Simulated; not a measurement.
# Bands of honeycomb PN bilayer, like faces together along high-symmetry lines

Honeycomb PN bilayer, like faces together, a = 2.710 Å in the plane. The bands below were computed with r²SCAN (a plane-wave cutoff of 500 eV and 18 × 18 × 1 k-points). Zero is the top of the valence band.

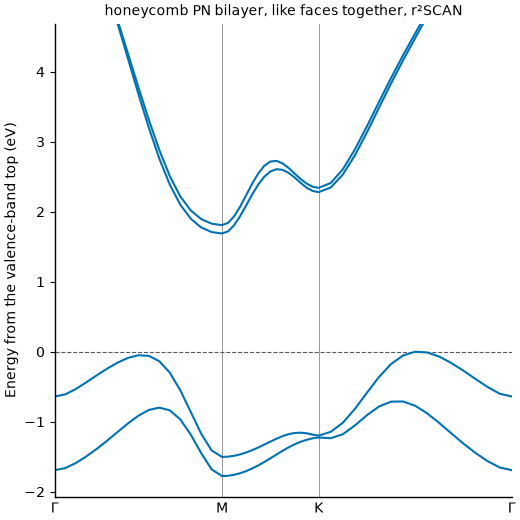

Along this path the valence-band top lies between Γ and K (about 50 % of the way from Γ) and the conduction-band bottom at M. That makes an indirect gap of 1.69 eV. Vertical transitions start at 2.65 eV, between M and Γ (about 25 % of the way from M). The top valence bands (2 of them) reach down to −1.8 eV.

Cost of the run (SCF, bands and DOS, r2SCAN-D4, PN, 4 atoms, k-mesh 18×18×1, cutoff 500 eV): 38 s of wall time on 2 threads of Arm Neoverse V1, shared host.
